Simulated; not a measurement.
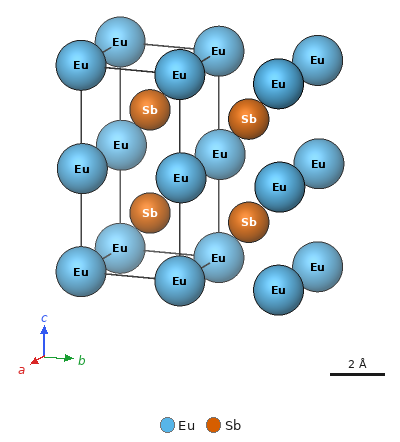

*The structure as given in the input (spheres-only view of the cell of the calculation, repeated 1 × 2 × 1, seen slightly off an axis).*

**Single-point calculation, with input and output: EuSb**

System: EuSb (Pmm2, 4 atoms in the cell).
Method: DFT PBE, scalar-relativistic, plane waves, PAW.

The structure was built on a prototype by a generator; it need not be a known phase. The run did not end well. It belongs to a series of runs on one base structure; here: atom 3 (Eu) moved 0.05 A along y.

### Input file
```yaml
crystal:
  lattice:
    - [3.9336725339, 0.0, 0.0]
    - [0.0, 3.9336725339, 0.0]
    - [0.0, 0.0, 7.8673450679]
  atoms:
    - { symbol: Eu, position: [0.0, 0.0, 0.0], spin: 7.49 }
    - { symbol: Sb, position: [0.5, 0.5, 0.25] }
    - { symbol: Eu, position: [0.0, 0.0127107683, 0.5], spin: -7.49 }
    - { symbol: Sb, position: [0.5, 0.5, 0.75] }
basis:
  ecutwfc: 420
  ecutrho_ratio: 4
kpoints:
  mp_grid: { grid: [10, 10, 5] }
hamiltonian:
  xc: pbe
scf:
  occupations: { method: gaussian, width: 0.05 }
  lower_state_search: "off"
output:
  forces: true
  stress: true
  eigenvalues: true
  populations: true
magnetization:
  spin_polarized: true
checkpoint:
  read: start.run
  write: ck
  compress: false
  write_wavefunctions: false
  write_every: 100000
```

Hardware: 2 threads of Arm Neoverse V1, 24 GiB of memory available, shared host.

Run as:
```bash
dft run input.yaml --threads 2 --pin off --max-ram 2662MiB --backend cpu --events-out ev --progress --plain --runs-dir out
```

### The program's output
```
Warning: checkpoint.read: the run can stay near the saved state's solution: 1 site(s) moved relative to the saved geometry (max |Δs| = 1.271e-2 fractional); the SCF starts from the saved state under `checkpoint.density_extrapolation: transplant`, in force with no word given. A run without `checkpoint.read` takes nothing of the state. A lower free energy from it at the same positions (and U, V and field ramp, if any), with starting moments typed, shows a solution that this start missed, and an equal or higher one rules none out (checkpoint.read, Limitations, in the input reference)
Eu: projections on atomic orbitals take those of the free atom [Kr 4d10] 4f7 5s2 5p6 5d0 6s2, of charge +0.00 (hamiltonian.pseudopotentials.projection_atoms); the dataset's partial waves leave at most 1.0e-3 of an orbital's norm unspanned inside its sphere
Engine: dft, aarch64-unknown-linux-gnu
Pseudopotentials: kind: paw
Pseudopotential: Eu, paw, valence charge 17, recommended cutoff 420 eV (normal), Eu.paw
Pseudopotential: Sb, paw, valence charge 15, recommended cutoff 420 eV (normal), Sb.paw
Functional definition: PBE
  parameter kappa = 0.804
  parameter beta = 0.06672455060314922
  exchange = pbe_x(kappa = kappa, mu = beta*pi^2/3)
  correlation = pbe_c(beta = beta)
Crystal: 4 atoms, lattice volume = 121.738 Å³
Basis set: ecut = 420 eV, 2379 PW (Γ), exchange–correlation on 54×54×108 points (8 copies of the dense FFT grid, shifted against one another)
Bands: 48, of which v1, the nominal top of the filled ones, is band 32 counted from 1 (31 counted from 0)
Symmetry: 4 space group operations
Space group: Pmm2 (ITA 25), of the structure as read, at distance tolerance 5.0e-5 Å
Magnetic group: BNS 25.57 (UNI 155), of the structure as read, at distance tolerance 5.0e-5 Å
k-points: 108 of 500 (time reversal used)
Non-local potential: Eu, projectors of the file, l = 0: 3, l = 1: 2, l = 2: 2, l = 3: 3
Non-local potential: Sb, projectors of the file, l = 0: 2, l = 1: 2, l = 2: 2, l = 3: 2
PAW form: soft (Blöchl's): semilocal exchange-correlation on the pseudo side does not see the compensation charge
PAW one-centre angular grid: Eu, 590 points (default); XC on 64 Gauss nodes
PAW one-centre angular grid: Sb, 590 points (default); XC on 64 Gauss nodes
Initial density: read from a saved state, or passed on in memory by an earlier SCF of this step, an earlier step, the calling program or the single point that the run made first, carried with its atoms to this geometry
Starting moments: Σ|m| = 14.98 μB on 2 of 4 sites; this step starts from the density that it was given
Initial wavefunctions: pseudopotential atomic-orbital guess
Functional: x = pbe(κ = 0.804, μ = 0.2195149727645171), c = pbe(β = 0.06672455060314922)
iter 1 solved again at ethr=3.00e-5 eV; its pass at ethr=3.10e-3 eV (dr2=1.92e-2 eV) is discarded
SCF iter   1: F=—  HF=-30505.204696 eV  |F-HF|=—  |Δ(HF+E_count)|=         —  Δρ=2.33e-2 (↑1.92e-2 ↓2.33e-2)  dr2=1.93e-2  dr2_m=5.03e-1  M=-0.011 μB ∫|m|=14.174 μB  β_m=0.30  ethr=3.00e-5  ⟨swp⟩=2.3  Hψ=60003  notcnv=0
preconditioner: auto → Kerker (q_TF=auto, 2.451 Å⁻¹)  [metal: Δε(μ)=0.008 eV  Ē_g=10.723 eV  σ=0.050 eV  W_gap=0.09  n_scr=38 (ndim 8)  ℏωp=21.3 eV  f_vac=0.000  D(μ)=4.90/eV (n_scr^D=38)]
spin=Collinear: Kerker preconditioning applied to the charge; magnetization (m = ρ↑ − ρ↓) channel mixes plain (no charge-response kernel on spin).
SCF iter   2: F=—  HF=-30505.342816 eV  |F-HF|=—  |Δ(HF+E_count)|=   1.38e-1  Δρ=1.66e-2 (↑1.40e-2 ↓1.66e-2)  dr2=1.03e-2  dr2_m=2.60e-1  M=0.020 μB ∫|m|=14.168 μB  β_m=0.65  ethr=3.00e-5  ⟨swp⟩=2.0  Hψ=20553  notcnv=0
SCF iter   3: F=—  HF=-30505.557718 eV  |F-HF|=—  |Δ(HF+E_count)|=   2.15e-1  Δρ=2.18e-2 (↑2.18e-2 ↓1.67e-2)  dr2=1.12e0  dr2_m=2.11e-1  M=-0.341 μB ∫|m|=14.087 μB  β_m=0.39  ethr=1.61e-5  ⟨swp⟩=3.5  Hψ=31241  notcnv=0  recentre
SCF iter   4: F=—  HF=-30505.494867 eV  |F-HF|=—  |Δ(HF+E_count)|=   6.29e-2  Δρ=3.48e-3 (↑2.86e-3 ↓3.48e-3)  dr2=2.36e-2  dr2_m=5.64e-3  M=-0.004 μB ∫|m|=14.215 μB  β_m=0.29  ethr=1.61e-5  ⟨swp⟩=2.3  Hψ=20714  notcnv=0  defer=1841
SCF iter   5: F=—  HF=-30505.492861 eV  |F-HF|=—  |Δ(HF+E_count)|=   2.01e-3  Δρ=9.30e-4 (↑6.85e-4 ↓9.30e-4)  dr2=1.47e-3  dr2_m=3.60e-4  M=-0.005 μB ∫|m|=14.174 μB  β_m=0.65  ethr=1.61e-5  ⟨swp⟩=2.0  Hψ=11489  notcnv=0  defer=2266
SCF iter   6: F=—  HF=-30505.492847 eV  |F-HF|=—  |Δ(HF+E_count)|=   1.39e-5  Δρ=5.48e-4 (↑2.61e-4 ↓5.48e-4)  dr2=4.19e-4  dr2_m=1.18e-4  M=0.007 μB ∫|m|=14.166 μB  β_m=0.78  ethr=2.30e-6  ⟨swp⟩=2.1  Hψ=10960  notcnv=0  defer=2266
SCF iter   7: F=—  HF=-30505.492854 eV  |F-HF|=—  |Δ(HF+E_count)|=   6.74e-6  Δρ=3.73e-4 (↑8.89e-5 ↓3.73e-4)  dr2=2.02e-4  dr2_m=4.20e-5  M=0.006 μB ∫|m|=14.166 μB  β_m=0.77  ethr=6.55e-7  ⟨swp⟩=2.0  Hψ=8317  notcnv=0  defer=2266
SCF iter   8: F=—  HF=-30505.492845 eV  |F-HF|=—  |Δ(HF+E_count)|=   8.70e-6  Δρ=1.15e-4 (↑3.21e-5 ↓1.15e-4)  dr2=1.94e-5  dr2_m=3.94e-6  M=0.001 μB ∫|m|=14.170 μB  β_m=0.89  ethr=3.16e-7  ⟨swp⟩=1.8  Hψ=8806  notcnv=0  defer=2266
SCF iter   9: F=—  HF=-30505.492781 eV  |F-HF|=—  |Δ(HF+E_count)|=   6.36e-5  Δρ=1.39e-5 (↑1.39e-5 ↓7.92e-6)  dr2=4.45e-7  dr2_m=6.14e-8  M=0.001 μB ∫|m|=14.169 μB  β_m=0.84  ethr=3.03e-8  ⟨swp⟩=1.9  Hψ=9455  notcnv=0  defer=2266
SCF iter  10: F=—  HF=-30505.492781 eV  |F-HF|=—  |Δ(HF+E_count)|=   1.93e-7  Δρ=4.95e-5 (↑7.21e-6 ↓4.95e-5)  dr2=3.46e-6  dr2_m=6.91e-7  M=0.002 μB ∫|m|=14.169 μB  β_m=0.84  ethr=6.95e-10  ⟨swp⟩=2.1  Hψ=13430  notcnv=0  defer=2266
SCF iter  11: F=—  HF=-30505.492781 eV  |F-HF|=—  |Δ(HF+E_count)|=   1.69e-7  Δρ=1.06e-5 (↑4.39e-6 ↓1.06e-5)  dr2=1.69e-7  dr2_m=3.66e-8  M=0.002 μB ∫|m|=14.169 μB  β_m=0.63  ethr=6.95e-10  ⟨swp⟩=2.0  Hψ=11234  notcnv=0  defer=2266
```

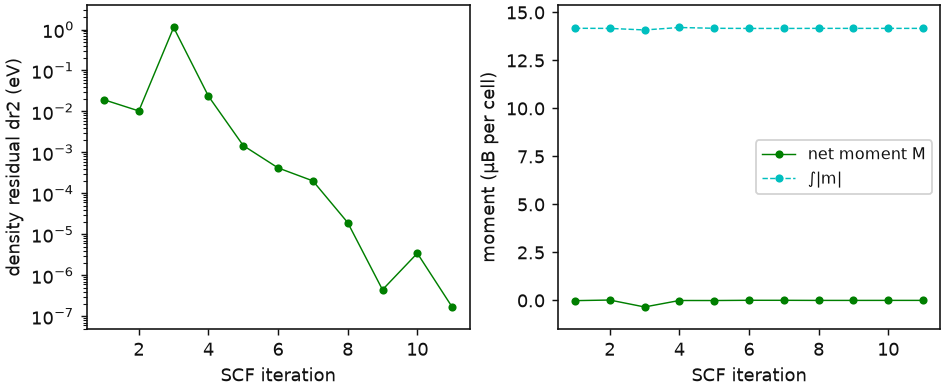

*Convergence of the self-consistent field: density residual dr2 and magnetic moment against the SCF iteration.*

The run ended after 11 iterations. The net moment starts and ends at 0.0 μB per cell.

### What the run reported

```json
{"quantity": "outcome", "value": "stopped at the time limit"}
{"quantity": "space group (tolerance 0.01 Å)", "value": "Pmm2 (25)"}
{"quantity": "wall time", "value": "1.9 min (CPU time 3.8 min)"}
{"quantity": "peak memory", "value": "1 GiB"}
```

### Diagnosis

The run was cut off by its time limit, so the output is incomplete.
